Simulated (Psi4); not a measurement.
HF2 (charge −1): excited-state calculation

- system: HF2, charge −1, SMILES F[H-]F
- method: CIS/cc-pCVDZ, RHF (Psi4 1.11)

The run did not end well. The geometry comes from this level: PBE0-D4/def2-TZVPD (4 decimals).

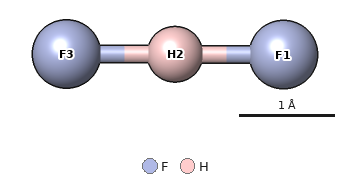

Figure 1. The structure (ball-and-stick view, seen at a tilt; atoms are numbered from 1 in the order of the input). Bond lengths as drawn: F–H 1.14 Å.

**Outcome**

| quantity | value |
| --- | --- |
| outcome | not converged |
| hardware | 1 thread of AMD EPYC (Zen 3), 24 GiB of memory available, shared host |
| wall time | 2.3 s |
| peak memory | 0.22 GiB |

Some settings of this run were drawn to be unusual or wrong (maxiter set to 4). The run did not converge: “psi4.driver.p4util.exceptions.SCFConvergenceError: Could not converge SCF DF preiterations in 4 iterations.” Its last values are not results.

**Input (calc.py)**
```python
import psi4
from rdkit import Chem

psi4.set_memory(1600000000)
psi4.set_num_threads(1)
psi4.core.set_output_file('run.log', False)

rd = Chem.SDMolSupplier('f2h.sdf', removeHs=False, sanitize=False)[0]
xyz = rd.GetConformer().GetPositions()
atoms = '\n'.join(f'{a.GetSymbol()} {x:.4f} {y:.4f} {z:.4f}' for a, (x, y, z) in zip(rd.GetAtoms(), xyz))
m = psi4.geometry('-1 1\n' + atoms + '\nsymmetry c1\nno_reorient\nno_com')

psi4.set_options({
    'basis': 'cc-pCVDZ',
    'scf_type': 'direct',
    'save_jk': True,
    'maxiter': 4,
})

from psi4.driver.procrouting.response.scf_response import tdscf_excitations
e, wfn = psi4.energy("hf", molecule=m, return_wfn=True)
states = tdscf_excitations(wfn, states=6, tda=True)
for k, s in enumerate(states, 1):
    print(f"root {k}: {s['EXCITATION ENERGY'] * 27.211386:.4f} eV  f = {s['OSCILLATOR STRENGTH (LEN)']:.4f}  {s['SYMMETRY']}")
print(f'total energy {e:.8f} hartree = {e * 27.211386:.5f} eV')
for k, v in sorted(psi4.core.scalar_variables().items()):
    print(f'{k:45s} {v:18.10f}')
```

**File f2h.sdf**
```

     RDKit          3D

  3  1  0  0  0  0  0  0  0  0999 V2000
   -0.9732    0.3444   -0.4910 F   0  0  0  0  0  0  0  0  0  0  0  0
    0.0000    0.0000    0.0000 H   0  0  0  0  0  0  0  0  0  0  0  0
    0.9732   -0.3444    0.4910 F   0  0  0  0  0  0  0  0  0  0  0  0
  2  1  1  0
M  CHG  1   3  -1
M  END
$$$$
```

Launch command:
```bash
python calc.py
```

**Output**
```
=> Loading Basis Set <=

    Name: CC-PCVDZ
    Role: ORBITAL
    Keyword: BASIS

         ---------------------------------------------------------
                                   SCF
                              RHF Reference
                        1 Threads,   1525 MiB Core
         ---------------------------------------------------------

  ==> Geometry <==

    Molecular point group: c1
    Full point group: D_inf_h

    Geometry (in Angstrom), charge = -1, multiplicity = 1:

       Center              X                  Y                   Z               Mass
    ------------   -----------------  -----------------  -----------------  -----------------
         F           -0.973200000000     0.344400000000    -0.491000000000    18.998403162730
         H            0.000000000000     0.000000000000     0.000000000000     1.007825032230
         F            0.973200000000    -0.344400000000     0.491000000000    18.998403162730

  Running in c1 symmetry.

  Rotational constants: A = ************  B =      0.33950  C =      0.33950 [cm^-1]
  Rotational constants: A = ************  B =  10177.88303  C =  10177.88303 [MHz]
  Nuclear repulsion =   27.080125616906727

  Charge       = -1
  Multiplicity = 1
  Electrons    = 20
  Nalpha       = 10
  Nbeta        = 10

  ==> Algorithm <==

  SCF Algorithm Type is DIRECT.
  DIIS enabled.
  MOM disabled.
  Fractional occupation disabled.
  Guess Type is SAD.
  Energy threshold   = 1.00e-06
  Density threshold  = 1.00e-06
  Integral threshold = 1.00e-12

  ==> Primary Basis <==

  Basis Set: CC-PCVDZ
    Blend: CC-PCVDZ
    Number of shells: 19
    Number of basis functions: 41
    Number of Cartesian functions: 43
    Spherical Harmonics?: true
    Max angular momentum: 2

   => Loading Basis Set <=

    Name: (CC-PCVDZ AUX)
    Role: JKFIT
    Keyword: DF_BASIS_SCF

  Starting with a DF guess...

  ==> Integral Setup <==

  DFHelper Memory: AOs need 0.003 GiB; user supplied 1.118 GiB.
  SCF_SUBTYPE=INCORE selected. In-core MEM_DF algorithm will be used.
  Using in-core AOs.

  ==> MemDFJK: Density-Fitted J/K Matrices <==

    J tasked:                   Yes
    K tasked:                   Yes
    wK tasked:                   No
    Memory [MiB]:              1144
    Algorithm:                 Core
    Schwarz Cutoff:           1E-12
    Mask sparsity (%):       2.1416
    Fitting Condition:        1E-10

   => Auxiliary Basis Set <=

  Basis Set: (CC-PCVDZ AUX)
    Blend: DEF2-UNIVERSAL-JKFIT
    Number of shells: 56
    Number of basis functions: 172
    Number of Cartesian functions: 206
    Spherical Harmonics?: true
    Max angular momentum: 4

  Minimum eigenvalue in the overlap matrix is 4.6887584160E-02.
  Reciprocal condition number of the overlap matrix is 1.5535974865E-02.
    Using symmetric orthogonalization.

  ==> Pre-Iterations <==

  SCF Guess: Superposition of Atomic Densities via on-the-fly atomic UHF (no occupation information).

   -------------------------
    Irrep   Nso     Nmo
   -------------------------
     A         41      41
   -------------------------
    Total      41      41
   -------------------------

  ==> Iterations <==

                           Total Energy        Delta E     RMS |[F,P]|

   @DF-RHF iter SAD:  -198.55828037699010   -1.98558e+02   0.00000e+00
   @DF-RHF iter   1:  -199.39589782372317   -8.37617e-01   1.26039e-02 DIIS/ADIIS
   @DF-RHF iter   2:  -199.45258966679313   -5.66918e-02   7.21021e-03 DIIS/ADIIS
   @DF-RHF iter   3:  -199.47465685048053   -2.20672e-02   2.31847e-04 DIIS/ADIIS
   @DF-RHF iter   4:  -199.47469542966743   -3.85792e-05   3.54115e-05 DIIS

PsiException: Could not converge SCF iterations in 4 iterations.

PsiException: Could not converge SCF DF preiterations in 4 iterations.
```

**Standard output**
```
Traceback (most recent call last):
psi4.driver.p4util.exceptions.SCFConvergenceError: Could not converge SCF iterations in 4 iterations.

During handling of the above exception, another exception occurred:

Traceback (most recent call last):
  [frames left out]
psi4.driver.p4util.exceptions.SCFConvergenceError: Could not converge SCF DF preiterations in 4 iterations.
```
